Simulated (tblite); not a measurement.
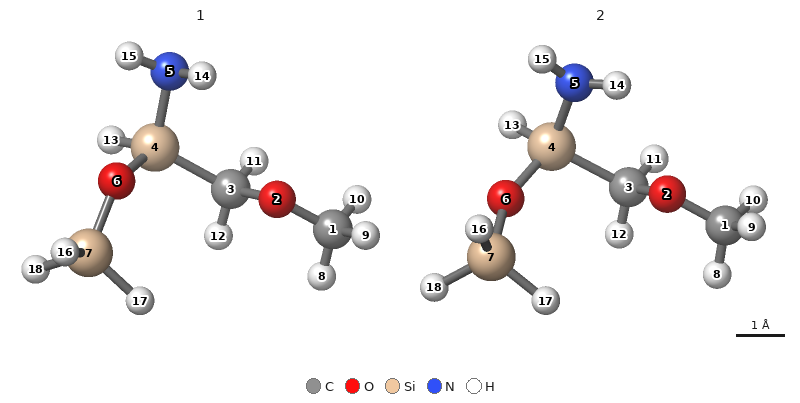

Two geometries of C2H11NO2Si2, drawn at one scale. One is the start of a relaxation, the other its converged end. The picture is a ball-and-stick view, seen at a tilt.

These are results of GFN2-xTB geometry optimisation, gas phase in tblite 0.8.0, not measurements. 

Which one is relaxed?

Answer. Structure 2 is the relaxed one. The energy falls by 36.3 kJ/mol in 127 geometry steps. The largest move after the best rigid fit is that of O6, 0.79 Å. By element the largest moves are O 0.79 Å, H 0.58 Å, N 0.36 Å, C 0.22 Å, Si 0.16 Å. Near-neighbour distances that change, for instance: O6–Si7 1.661 → 1.620 Å, O2–C3 1.451 → 1.416 Å, C3–Si4 1.876 → 1.904 Å, Si7–H16 1.488 → 1.464 Å. Bond angles that change, for instance: Si4–O6–Si7 137.7° → 154.1°, Si4–N5–H15 107.2° → 120.2°, N5–Si4–O6 103.2° → 115.5°. Among other motions, groups turn about Si4–O6 by about 95°, O6–Si7 by about 85°. The run took 0.74 s on 1 thread of Arm Neoverse V2 (shared host).
